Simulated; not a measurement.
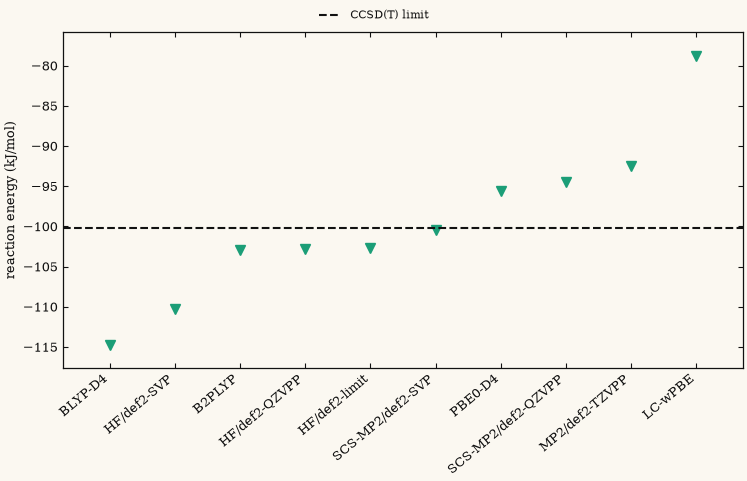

Electronic reaction energy of CH₅NSSi (S[SiH]1CN1) → CH₅NSSi (CS[Si]N) [singlet] (SMILES in brackets) at several levels (functionals in def2-TZVPP unless a basis is named), isolated molecules at PBE0-D4 triple-zeta geometries, minima by their frequencies, no zero-point or thermal terms. The line is frozen-core CCSD(T) at the basis limit (MP2 extrapolated from triple and quadruple zeta, plus CCSD(T) less MP2 in a smaller set). B2PLYP holds a correlation term that converges slowly with the basis, so part of the distance to the limit is basis error. No dispersion term is added to B2PLYP and LC-wPBE. The distance of HF/def2-SVP, SCS-MP2/def2-SVP, SCS-MP2/def2-QZVPP and MP2/def2-TZVPP to the limit includes basis error.

What do zero-point energy and temperature add?

Zero-point change 13.7 kJ/mol; at 298.15 K and 1 bar the CCSD(T) limit plus thermal terms gives an enthalpy of reaction of −84.7 and a free energy of −90.0 kJ/mol (harmonic PBE0-D4 modes, ideal gas).

What range do the values span, the line included?

From −114.7 kJ/mol (BLYP-D4) to −78.7 kJ/mol (LC-wPBE).

Caveats: one conformer of each flexible molecule.
